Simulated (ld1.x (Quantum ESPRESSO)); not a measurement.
**Pseudopotential generation for In**

System: indium (In, Z = 49), core [Kr] 4d10, reference valence 5s2 5p1, valence charge 3.
Method: PAW potential, revPBE, scalar-relativistic, made with ld1.x (Quantum ESPRESSO) 7.5.

**Input file**
```
 &input
   title='In', zed=49., rel=1, dft='REVPBE', iswitch=3,
   config='[Kr] 4d10 5s2 5p1 5d-2',
   nld=3, rlderiv=3.20, eminld=-3.0, emaxld=5.0, deld=0.02
 /
 &inputp
   pseudotype=3, lpaw=.true., tm=.true., lloc=-1, rcloc=2.80,
   nlcc=.true., new_core_ps=.true.,
   which_augfun='PSQ', rmatch_augfun=1.65,
   file_pseudopw='In.UPF', file_wfcaegen='ae.wfc', file_wfcncgen='nc.wfc', file_beta='beta', file_chi='chi', file_wfcusgen='us.wfc'
 /
6
5S  1  0   2.00   0.00  1.90  2.60  0.0
5S  1  0   0.00   0.20  1.90  2.60  0.0
5P  2  1   1.00   0.00  2.30  2.85  0.0
5P  2  1   0.00   4.60  2.30  2.85  0.0
5D  3  2  -2.00   0.10  2.60  2.95  0.0
5D  3  2  -2.00   1.90  2.60  2.95  0.0
 &test
   configts(1)='5s2 5p1'
 /
```

Hardware: 1 CPU thread, shared host.

Launched with:
```bash
ld1.x < In.in > In.out
```

**Output**
```
     Program LD1 v.7.5
     --------------------------- All-electron run ----------------------------

     In
     scalar relativistic calculation

     atomic number is 49.00
     dft =REVPBE   lsd =0 sic =0 latt =0  beta=0.20 tr2=1.0E-14
     Exchange-correlation= REVPBE
                           (   1   4   4   4   0   0   0)
     mesh =1241 r(mesh) = 100.30140 a.u. xmin = -7.00 dx = 0.01250
     1 Ry =  13.60569312 eV, c = 137.03599908

     n l     nl                  e(Ry)          e(Ha)          e(eV)
     1 0     1S 1( 2.00)     -2039.9899     -1019.9949    -27755.4759
     2 0     2S 1( 2.00)      -305.4464      -152.7232     -4155.8106
     2 1     2P 1( 6.00)      -274.1242      -137.0621     -3729.6495
     3 0     3S 1( 2.00)       -57.9637       -28.9819      -788.6367
     3 1     3P 1( 6.00)       -47.7083       -23.8541      -649.1043
     4 0     4S 1( 2.00)        -8.7947        -4.3974      -119.6584
     4 1     4P 1( 6.00)        -5.7420        -2.8710       -78.1239
     3 2     3D 1(10.00)       -31.7998       -15.8999      -432.6588
     4 2     4D 1(10.00)        -1.3675        -0.6837       -18.6053
     5 0     5S 1( 2.00)        -0.5980        -0.2990        -8.1357
     5 1     5P 1( 1.00)        -0.1804        -0.0902        -2.4541

     final scf error:  7.8E-15 reached in  38 iterations

     Etot =  -11763.741569 Ry,   -5881.870785 Ha, -160053.857769 eV

     Ekin =   12261.653682 Ry,    6130.826841 Ha,  166828.297172 eV
     Encl =  -28443.598774 Ry,  -14221.799387 Ha, -386994.876236 eV
     Eh   =    4737.674416 Ry,    2368.837208 Ha,   64459.344215 eV
     Exc  =    -319.470892 Ry,    -159.735446 Ha,   -4346.622919 eV

     normalization and overlap integrals

     s(1S/1S) =  1.000000  <r> =   0.0297  <r2> =    0.0012  r(max) =   0.0192
     s(2S/2S) =  1.000000  <r> =   0.1285  <r2> =    0.0195  r(max) =   0.1090
     s(2P/2P) =  1.000000  <r> =   0.1122  <r2> =    0.0154  r(max) =   0.0870
     s(3S/3S) =  1.000000  <r> =   0.3485  <r2> =    0.1389  r(max) =   0.3153
     s(3P/3P) =  1.000000  <r> =   0.3471  <r2> =    0.1398  r(max) =   0.3075
     s(4S/4S) =  1.000000  <r> =   0.8482  <r2> =    0.8145  r(max) =   0.7658
     s(4P/4P) =  1.000000  <r> =   0.9220  <r2> =    0.9726  r(max) =   0.8152
     s(3D/3D) =  1.000000  <r> =   0.3243  <r2> =    0.1250  r(max) =   0.2581
     s(4D/4D) =  1.000000  <r> =   1.1822  <r2> =    1.6806  r(max) =   0.9354
     s(5S/5S) =  1.000000  <r> =   2.6112  <r2> =    7.8418  r(max) =   2.1612
     s(5P/5P) =  1.000000  <r> =   3.7685  <r2> =   16.9589  r(max) =   2.8453

     ------------------------ End of All-electron run ------------------------

     --------------------- Generating PAW atomic setup --------------------

      Generating local potential from pseudized AE potential:
      Matching radius rcloc =   2.8000

      Local pseudo, rcloc= 2.810 Estimated cut-off energy=     3.10 Ry

      Computing core charge for nlcc:

       r > 1.96 : true rho core
      Core charge pseudized with two Bessel functions
      Integrated core pseudo-charge :  10.68
      Wfc-us  5S rcutus= 2.607  Estimated cut-off energy=     6.95 Ry
      Wfc-us  5S rcutus= 2.607  Estimated cut-off energy=     8.95 Ry
      Wfc-us  5P rcutus= 2.881  Estimated cut-off energy=     9.02 Ry
      Wfc-us  5P rcutus= 2.881  Estimated cut-off energy=     9.18 Ry
      Wfc-us  5D rcutus= 2.954  Estimated cut-off energy=    11.68 Ry
      Wfc-us  5D rcutus= 2.954  Estimated cut-off energy=    14.35 Ry

     Required augmentation: PSQ   radius:    1.650000

     Q pseudized with Bessel functions
     Expected ecutrho=     135.1256 due to l1=  2   l2=  2

 %%%%%%%%%%%%%%%%%%%%%%%%%%%%%%%%%%%%%%%%%%%%%%%%%%%%%%%%%%%%%%%%%%%%%%%%%%%%%%
     Error in routine new_paw_hamiltonian (1):
     negative rho
 %%%%%%%%%%%%%%%%%%%%%%%%%%%%%%%%%%%%%%%%%%%%%%%%%%%%%%%%%%%%%%%%%%%%%%%%%%%%%%

     stopping ...
```

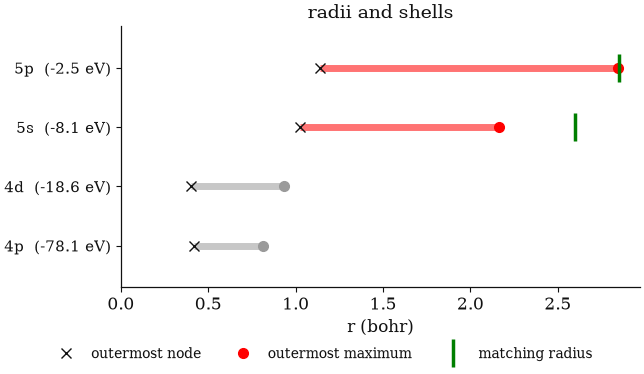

Figure 1. Outer shells of the all-electron reference atom: each bar runs from the outermost node (or the nucleus) to the outermost maximum of u(r); the tick is the radius chosen for the pseudo-wave. Shells without a tick have no pseudo-wave of their own. Levels, nodes and maxima are from ld1.x, scalar-relativistic.

- Radii against the shells: 5s: 2.60 bohr, outside the maximum; 5p: 2.85 bohr, outside the maximum.

**What the run reported**

| quantity | value |
| --- | --- |
| outcome | ended with an error |
| wall time | 0.64 s |

**Diagnosis**

The generator stopped with the message “new_paw_hamiltonian: negative rho”. In words: the spherical valence density built from the smooth waves and the augmentation charge turned negative at some radius.
